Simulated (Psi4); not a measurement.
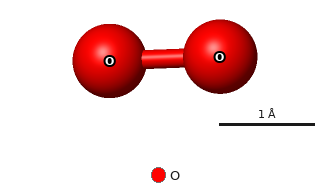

**Figure 1.** The structure (ball-and-stick view, seen at a tilt). Bond lengths as drawn: O–O 1.21 Å.

## Run report: O2, excited-state calculation

- system: O2, multiplicity 3
- method: TDA (B3LYP)/3ZaPa-NR, UKS (Psi4 1.11)

The run did not end well. The geometry comes from this level: GFN2-xTB.

Input (job.inp):
```
memory 1600 MB

molecule geom {
  0 3
  O      0.516930    -0.167240     0.266250
  O     -0.516930     0.167240    -0.266250
  units angstrom
  symmetry c1
  no_reorient
  no_com
}

set globals {
  basis                   3ZaPa-NR
  reference               uks
  scf_type                pk
  tdscf_states            6
  tdscf_tda               true
  diis                    false
  scf_initial_accelerator none
  guess                   core
  maxiter                 50
}

e_tot = energy("td-b3lyp")
print_variables()
```

Launched with:
```bash
psi4 -i job.inp -o job.out -n 1
```

Output:
```
Psi4 1.11 release

   => Loading Basis Set <=

    Name: 3ZAPA-NR
    Role: ORBITAL
    Keyword: BASIS

         ---------------------------------------------------------
                                   SCF
                              UKS Reference
                        1 Threads,   1525 MiB Core
         ---------------------------------------------------------

  ==> Geometry <==

    Molecular point group: c1
    Full point group: D_inf_h

    Geometry (in Angstrom), charge = 0, multiplicity = 3:

       Center              X                  Y                   Z               Mass
    ------------   -----------------  -----------------  -----------------  -----------------
         O            0.516930000000    -0.167240000000     0.266250000000    15.994914619570
         O           -0.516930000000     0.167240000000    -0.266250000000    15.994914619570

  Running in c1 symmetry.

  Rotational constants: A = ************  B =      1.43951  C =      1.43951 [cm^-1]
  Rotational constants: A = ************  B =  43155.41717  C =  43155.41717 [MHz]
  Nuclear repulsion =   27.987630519836699

  Charge       = 0
  Multiplicity = 3
  Electrons    = 16
  Nalpha       = 9
  Nbeta        = 7

  ==> Algorithm <==

  SCF Algorithm Type is PK.
  DIIS disabled.
  MOM disabled.
  Fractional occupation disabled.
  Guess Type is CORE.
  Energy threshold   = 1.00e-06
  Density threshold  = 1.00e-06
  Integral threshold = 1.00e-12

  ==> Primary Basis <==

  Basis Set: 3ZAPA-NR
    Blend: 3ZAPA-NR
    Number of shells: 26
    Number of basis functions: 78
    Number of Cartesian functions: 90
    Spherical Harmonics?: true
    Max angular momentum: 3

  ==> DFT Potential <==

   => LibXC <=

    Version 7.1.2

   => Composite Functional: B3LYP <=

    B3LYP Hyb-GGA Exchange-Correlation Functional

    Deriv               =              1
    GGA                 =           TRUE
    Meta                =          FALSE

    Exchange Hybrid     =           TRUE
    MP2 Hybrid          =          FALSE

   => Exchange Functionals <=

    0.0800   Slater exchange
    0.7200         Becke 88

   => Exact (HF) Exchange <=

    0.2000               HF

   => Correlation Functionals <=

    0.1900   Vosko, Wilk & Nusair (VWN5_RPA)
    0.8100   Lee, Yang & Parr

   => LibXC Density Thresholds  <==

    XC_HYB_GGA_XC_B3LYP:  1.00E-15

   => Molecular Quadrature <=

    Radial Scheme          =       TREUTLER
    Pruning Scheme         =           NONE
    Nuclear Scheme         =       TREUTLER

    Blocking Scheme        =         OCTREE
    BS radius alpha        =              1
    Pruning alpha          =              1
    Radial Points          =             75
    Spherical Points       =            302
    Total Points           =          44640
    Total Blocks           =            402
    Max Points             =            254
    Max Functions          =             78
    Weights Tolerance      =       1.00E-15

  ==> Integral Setup <==

  Using in-core PK algorithm.
   Calculation information:
      Number of atoms:                   2
      Number of AO shells:              26
      Number of primitives:             66
      Number of atomic orbitals:        90
      Number of basis functions:        78

      Integral cutoff                 1.00e-12
      Number of threads:                 1

  Performing in-core PK
  Using 9495642 doubles for integral storage.
  We computed 61776 shell quartets total.
  Whereas there are 61776 unique shell quartets.

  ==> DiskJK: Disk-Based J/K Matrices <==

    J tasked:                  Yes
    K tasked:                  Yes
    wK tasked:                  No
    Memory [MiB]:             1046
    Schwarz Cutoff:          1E-12

  Cached 100.0% of DFT collocation blocks in 0.095 [GiB].

  Minimum eigenvalue in the overlap matrix is 3.5997923759E-04.
  Reciprocal condition number of the overlap matrix is 6.5551351747E-05.
    Using symmetric orthogonalization.

  ==> Pre-Iterations <==

  SCF Guess: Core (One-Electron) Hamiltonian.

   -------------------------------------------------------
    Irrep   Nso     Nmo     Nalpha   Nbeta   Ndocc  Nsocc
   -------------------------------------------------------
     A         78      78       9       7       7       2
   -------------------------------------------------------
    Total      78      78       9       7       7       2
   -------------------------------------------------------

  ==> Iterations <==

                        Total Energy        Delta E     RMS |[F,P]|

   @UKS iter   1:  -132.69805264714762   -1.32698e+02   1.08005e-01
   @UKS iter   2:  -129.44400266835976    3.25405e+00   5.52726e-02
   @UKS iter   3:  -143.50547810226672   -1.40615e+01   6.21168e-02
   @UKS iter   4:  -134.76411807113598    8.74136e+00   5.18433e-02
   @UKS iter   5:  -144.69030068036022   -9.92618e+00   5.59433e-02
   @UKS iter   6:  -136.16119127163066    8.52911e+00   5.17370e-02
   @UKS iter   7:  -145.03290876808086   -8.87172e+00   5.41030e-02
   @UKS iter   8:  -136.66240767099248    8.37050e+00   5.17338e-02
   @UKS iter   9:  -145.16465553668340   -8.50225e+00   5.33907e-02
   @UKS iter  10:  -136.87273839414769    8.29192e+00   5.17341e-02
   @UKS iter  11:  -145.22154226301319   -8.34880e+00   5.30822e-02
   @UKS iter  12:  -136.96728536287321    8.25426e+00   5.17336e-02
   @UKS iter  13:  -145.24739320212808   -8.28011e+00   5.29418e-02
   @UKS iter  14:  -137.01113813447822    8.23626e+00   5.17332e-02
   @UKS iter  15:  -145.92313588400501   -8.91200e+00   5.07500e-02
   @UKS iter  16:  -138.27335356705430    7.64978e+00   5.09293e-02
   @UKS iter  17:  -146.26780655151350   -7.99445e+00   4.88195e-02
   @UKS iter  18:  -139.33342915827677    6.93438e+00   5.11777e-02
   @UKS iter  19:  -146.10568783288272   -6.77226e+00   5.05275e-02
   @UKS iter  20:  -140.40936981617810    5.69632e+00   4.48604e-02
   @UKS iter  21:  -140.90410141215321   -4.94732e-01   7.01921e-02
   @UKS iter  22:  -135.43286024838844    5.47124e+00   4.83349e-02
   @UKS iter  23:  -130.04603301413405    5.38683e+00   9.01066e-02
   @UKS iter  24:  -128.63276515755018    1.41327e+00   7.76476e-02
   @UKS iter  25:  -126.52505073330181    2.10771e+00   8.59367e-02
   @UKS iter  26:  -126.57953263331498   -5.44819e-02   8.56628e-02
   @UKS iter  27:  -126.54491121979811    3.46214e-02   8.57860e-02
   @UKS iter  28:  -126.54872057037798   -3.80935e-03   8.57680e-02
   @UKS iter  29:  -126.54761386121029    1.10671e-03   8.57721e-02
   @UKS iter  30:  -126.54780154741655   -1.87686e-04   8.57713e-02
   @UKS iter  31:  -126.54775908975498    4.24577e-05   8.57714e-02
   @UKS iter  32:  -126.54776728622714   -8.19647e-06   8.57714e-02
   @UKS iter  33:  -126.54776555961652    1.72661e-06   8.57714e-02
   @UKS iter  34:  -126.54776590594058   -3.46324e-07   8.57714e-02
   @UKS iter  35:  -126.54776583458387    7.13567e-08   8.57714e-02
   @UKS iter  36:  -126.54776584906386   -1.44800e-08   8.57714e-02
   @UKS iter  37:  -126.54776584609930    2.96457e-09   8.57714e-02
   @UKS iter  38:  -126.54776584670454   -6.05240e-10   8.57714e-02
   @UKS iter  39:  -126.54776584658167    1.22867e-10   8.57714e-02
   @UKS iter  40:  -126.54776584660642   -2.47553e-11   8.57714e-02
   @UKS iter  41:  -126.54776584660006    6.36646e-12   8.57714e-02
   @UKS iter  42:  -126.54776584660118   -1.12266e-12   8.57714e-02
   @UKS iter  43:  -126.54776584660110    8.52651e-14   8.57714e-02
   @UKS iter  44:  -126.54776584660118   -8.52651e-14   8.57714e-02
   @UKS iter  45:  -126.54776584660242   -1.23634e-12   8.57714e-02
   @UKS iter  46:  -126.54776584660088    1.53477e-12   8.57714e-02
   @UKS iter  47:  -126.54776584660246   -1.57740e-12   8.57714e-02
   @UKS iter  48:  -126.54776584660219    2.70006e-13   8.57714e-02
   @UKS iter  49:  -126.54776584660164    5.54223e-13   8.57714e-02
   @UKS iter  50:  -126.54776584660254   -9.09495e-13   8.57714e-02

PsiException: Could not converge SCF iterations in 50 iterations.

  Failed to converge.

psi4.driver.p4util.exceptions.SCFConvergenceError: Could not converge SCF iterations in 50 iterations.

Printing out the relevant lines from the Psithon --> Python processed input file:
    core.set_global_option("TDSCF_TDA", "true")
    core.set_global_option("DIIS", "false")
    core.set_global_option("SCF_INITIAL_ACCELERATOR", "none")
    core.set_global_option("GUESS", "core")
    core.set_global_option("MAXITER", 50)
--> e_tot = energy("td-b3lyp")
    print_variables()

!------------------------------------------------------!
!                                                      !
!  Could not converge SCF iterations in 50 iterations. !
!                                                      !
!------------------------------------------------------!

    Psi4 run time: 0:00:15.94
```

Outcome:

- outcome: not converged
- hardware: 1 thread of Intel Xeon @ 2.50GHz (Skylake/Cascade Lake), 192 GiB of memory available, shared host
- wall time: 18 s
- peak memory: 0.35 GiB

Diagnosis:

Some settings of this run were drawn to be unusual or wrong (diis set to false; scf_initial_accelerator set to none; guess set to core; maxiter set to 50). The run did not converge: “Could not converge SCF iterations in 50 iterations.” Its last values aren't those of a finished run.
